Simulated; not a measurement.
# C₃H₁₁N₂Si: single-point calculation

C₃H₁₁N₂Si, multiplicity 2, computed with BLYP/def2-SVP, UKS.

The geometry was optimised with PBE0/def2-SVP.

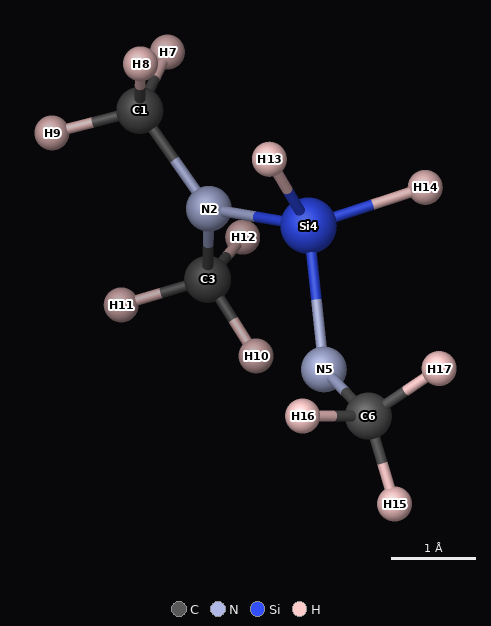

Fig. 1: The structure as given in the input (ball-and-stick view, seen at a tilt; atoms are numbered from 1 in the order of the input). Bond lengths as drawn: C–H 1.10 to 1.11 Å, C–N 1.42 to 1.44 Å, H–Si 1.50 to 1.51 Å and N–Si 1.73 to 1.75 Å.

Input file:
```yaml
crystal:
  periodic: [false, false, false]
  atoms:
    - symbol: C
      position_ang: [1.055174, -1.923673, -1.512221]
    - symbol: N
      position_ang: [0.384537, -0.691652, -1.191019]
    - symbol: C
      position_ang: [0.722268, 0.422966, -2.041755]
    - symbol: Si
      position_ang: [-0.979405, -0.626829, -0.134088]
    - symbol: N
      position_ang: [-0.990800, 0.954570, 0.615174]
    - symbol: C
      position_ang: [-1.658107, 1.250526, 1.828508]
    - symbol: H
      position_ang: [0.793147, -2.308018, -2.519277]
    - symbol: H
      position_ang: [0.800810, -2.708126, -0.782723]
    - symbol: H
      position_ang: [2.154150, -1.793894, -1.490543]
    - symbol: H
      position_ang: [0.240707, 1.339895, -1.671936]
    - symbol: H
      position_ang: [1.814335, 0.599606, -2.040354]
    - symbol: H
      position_ang: [0.415767, 0.265175, -3.095950]
    - symbol: H
      position_ang: [-0.843640, -1.783750, 0.811769]
    - symbol: H
      position_ang: [-2.333965, -0.721843, -0.790058]
    - symbol: H
      position_ang: [-1.804462, 2.335273, 1.973826]
    - symbol: H
      position_ang: [-1.037923, 0.897525, 2.680592]
    - symbol: H
      position_ang: [-2.636134, 0.741329, 1.956105]
basis:
  gaussian:
    orbitals: def2-SVP
magnetization:
  spin_polarized: true
  initial_magnetization: 1
hamiltonian:
  xc: {name: BLYP}
```

Run on 8 threads of Arm Neoverse V2, 24 GiB of memory available, shared host.

Command:
```bash
dft run job.yaml --threads 8 --pin off --max-ram 17400MiB --events-out events.jsonl --progress --plain --runs-dir runs
```

Log:
```
Functional definition: BLYP
  name "BLYP"
  parameter beta = 0.0042
  parameter a = 0.04918
  parameter b = 0.132
  parameter c = 0.2533
  parameter d = 0.349
  exchange = b88_x(beta = beta)
  correlation = lyp_c(a = a, b = b, c = c, d = d)
1652 factors; their error is unknown
mean field evaluation 1: about -14118.8241 eV, gradient 5.9e1 eV
mean field evaluation 2: about -14057.2832 eV, gradient 1.2e2 eV
mean field evaluation 4: about -14135.7475 eV, gradient 1.2e1 eV
mean field evaluation 8: about -14136.3280 eV, gradient 1.1e-1 eV
mean field evaluation 16: about -14136.2280 eV, gradient 2.3e-3 eV
mean field evaluation 32: about -14135.9747 eV, gradient 5.4e0 eV
mean field -14136.22802258 eV, -519.4967979503 hartree, gradient 1.7e-5 eV, S^2 0.752760; 4 other end points of the search recorded, 0 dependent functions left out
reference -14136.22841162 eV, -519.4968122471 hartree; 29, 28 occupied and 114, 115 virtual orbitals, 1652 factors
Total energy: -14136.22841162 eV, -519.4968122471 hartree
```

Results in brief:

```json
{"quantity": "outcome", "value": "converged"}
{"quantity": "total energy", "value": "−519.496812 hartree"}
{"quantity": "basis functions", "value": "143"}
{"quantity": "⟨S²⟩", "value": "0.753"}
{"quantity": "SCF solution under orbital rotations", "value": "stable"}
{"quantity": "wall time", "value": "2.2 s (CPU time 15 s)"}
{"quantity": "peak memory", "value": "0.27 GiB"}
```
